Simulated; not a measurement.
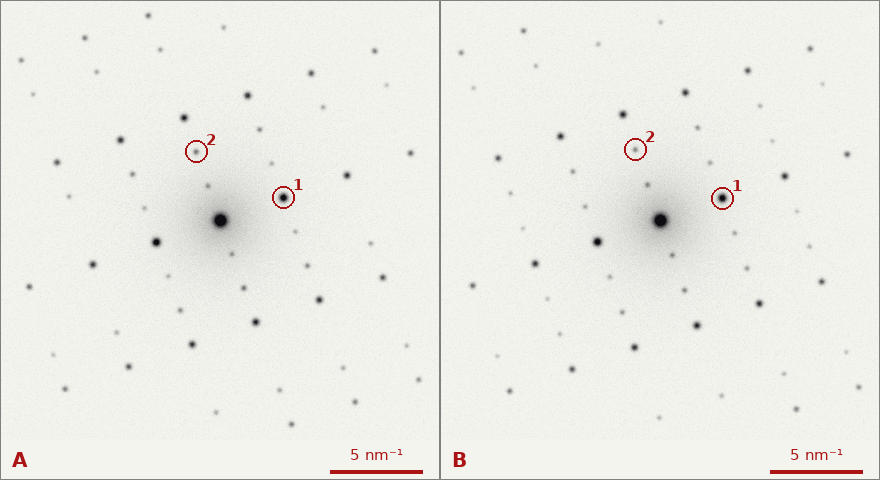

Kinematic electron diffraction patterns (200 kV, B = 0.5 Å², same scale) along [1-10] of the run's own cell, for the start and the end of one relaxation of GaSn2 with DFT PBE, scalar-relativistic, plane waves, PAW. k mesh 16×16×16. The start is a generated model structure, and the relaxation ends in the nearest stationary point of its symmetry, not necessarily the ground state. Spot 1 is 0 0 -1 and spot 2 is 2 2 -2 in both.

Start structure:

```yaml
crystal:
  lattice:
    - [-1.95780, 1.95780, 4.91186]
    - [1.95780, -1.95780, 4.91186]
    - [1.95780, 1.95780, -4.91186]
  atoms:
    - { symbol: Ga, position: [0.00000, 0.00000, 0.00000] }
    - { symbol: Sn, position: [0.66315, 0.66315, 0.00000] }
    - { symbol: Sn, position: [0.33685, 0.33685, 0.00000] }
```

**Which pattern belongs to the start structure, and which to the relaxed one?**

B is the start: its cell gives d(1) = 2.769 Å, d(2) = 2.456 Å and an angle of 90.0°. A is the relaxed structure, with d(1) = 2.719 Å (-1.8 %), d(2) = 2.537 Å (+3.3 %) and 90.0°.

**What did the relaxation do to the structure and the energy?**

The volume changed by -0.4 % to 25.01 Å³ an atom; with the mean shift removed, the atoms moved by up to 0.03 Å relative to the cell; the space group stayed I4/mmm (No. 139); the free energy fell by 2.2 meV an atom. Relaxed cell: a = 5.756 Å, b = 5.756 Å, c = 5.756 Å, α = 140.97°, β = 140.97°, γ = 56.38°.

Run time: the PBE cell relaxation behind this (3 atoms in its input) took 4.8 min on one thread of Intel Xeon Platinum 8259CL (Skylake/Cascade Lake), with a peak memory of 0.82 GiB. Launch command: `dft run input.yaml --threads 1 --pin off --max-ram 2560MiB --backend cpu --events-out ev --progress --plain --runs-dir out`. The host was shared, and the program was a development build.
